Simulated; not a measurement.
**Two runs on Si₂H₅BrO₂**

System: Si₂H₅BrO₂, SMILES O[SiH](Br)O[SiH3].
Method of run A: RKS PBE0-D4/def2-TZVPP.

The geometry comes from this level: PBE0-D4/def2-TZVP. Text and figures count atoms from 1; the logs count them from 0 in places.

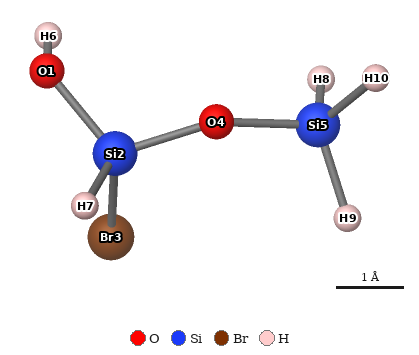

**Figure 1.** The input geometry (ball-and-stick view, seen on its broad side; atoms are numbered from 1 in the order of the input).

### Input file, run A
```yaml
crystal:
  periodic: [false, false, false]
  atoms:
    - {symbol: O, position_ang: [-0.307638, 0.006453, 2.457376]}
    - {symbol: Si, position_ang: [-0.865615, 0.333840, 0.968709]}
    - {symbol: Br, position_ang: [-0.411056, 2.449417, 0.438963]}
    - {symbol: O, position_ang: [-0.196780, -0.604512, -0.163980]}
    - {symbol: Si, position_ang: [0.699084, -0.638268, -1.543278]}
    - {symbol: H, position_ang: [0.591389, 0.249151, 2.685099]}
    - {symbol: H, position_ang: [-2.319730, 0.138789, 1.008653]}
    - {symbol: H, position_ang: [2.067090, -0.131065, -1.269467]}
    - {symbol: H, position_ang: [0.058468, 0.194688, -2.590200]}
    - {symbol: H, position_ang: [0.767885, -2.049692, -1.988874]}
basis:
  gaussian: {orbitals: def2-TZVPP}
hamiltonian: {xc: pbe0, dispersion: d4}
output: {orbitals: {seedname: orbitals}}
```

Hardware: 4 CPU threads, shared host.

### Output (run A)
```
Functional definition: PBE0
  parameter a = 0.25
  parameter kappa = 0.804
  parameter beta = 0.06672455060314922
  exchange = (1 - a)*pbe_x(kappa = kappa, mu = beta*pi^2/3) + a*exact_x
  correlation = pbe_c(beta = beta)
1592 factors; their error is unknown
mean field evaluation 1: about -89957.1379 eV, gradient 7.2e1 eV
mean field evaluation 2: about -89941.3489 eV, gradient 1.2e2 eV
mean field evaluation 4: about -89964.9920 eV, gradient 4.6e0 eV
mean field evaluation 8: about -89965.4971 eV, gradient 4.3e-1 eV
mean field evaluation 16: about -89965.4972 eV, gradient 3.5e-5 eV
mean field -89965.49724870 eV, -3306.1710430856 hartree, gradient 3.5e-5 eV, S^2 0.000000; 0 other end points of the search recorded, 0 dependent functions left out
reference -89965.49728359 eV, -3306.1710443677 hartree; 42, 42 occupied and 222, 222 virtual orbitals, 1592 factors
Total energy: -89965.73241195 eV, -3306.1796851754 hartree
```

Run B used a changed input.

### The two runs side by side

| quantity | run A | run B |
| --- | --- | --- |
| outcome | converged | converged |
| total energy (hartree) | −3306.179685 | −3306.262057 |
| HOMO (eV) | −8.60 | −8.63 |
| LUMO (eV) | −0.01 | −0.19 |
| basis functions | 264 | 493 |
| wall time (shared host) | 3 s | 21 s |

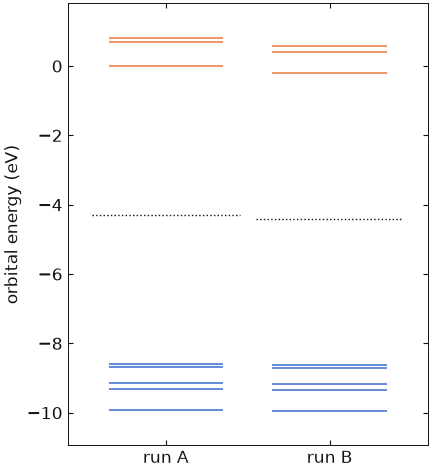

**Figure 2.** The five highest filled and three lowest empty orbital energies of the two runs; the dotted lines part filled from empty levels. The HOMO–LUMO gap is 8.60 eV in run A and 8.44 eV in run B.

What was changed in the input?

The change (lines with − go, lines with + come):
```diff
-  gaussian: {orbitals: def2-TZVPP}
+  gaussian: {orbitals: "def2-QZVPP.json"}
```

The total energy of run B is 51.7 kcal/mol lower, which measures the change of settings and not a stability. The LUMO goes from −0.01 to −0.19 eV. The basis functions go from 264 to 493.

### Output (run B)
```
Functional definition: PBE0
  parameter a = 0.25
  parameter kappa = 0.804
  parameter beta = 0.06672455060314922
  exchange = (1 - a)*pbe_x(kappa = kappa, mu = beta*pi^2/3) + a*exact_x
  correlation = pbe_c(beta = beta)
1983 factors; their error is unknown
mean field evaluation 1: about -89959.1596 eV, gradient 7.4e1 eV
mean field evaluation 2: about -89941.5823 eV, gradient 1.2e2 eV
mean field evaluation 4: about -89967.5158 eV, gradient 4.9e0 eV
mean field evaluation 8: about -89967.7387 eV, gradient 2.7e-1 eV
mean field evaluation 16: about -89967.7387 eV, gradient 2.1e-5 eV
mean field -89967.73870328 eV, -3306.2534150222 hartree, gradient 2.1e-5 eV, S^2 0.000000; 0 other end points of the search recorded, 0 dependent functions left out
reference -89967.73874394 eV, -3306.2534165163 hartree; 42, 42 occupied and 451, 451 virtual orbitals, 1983 factors
Total energy: -89967.97387230 eV, -3306.2620573240 hartree
```
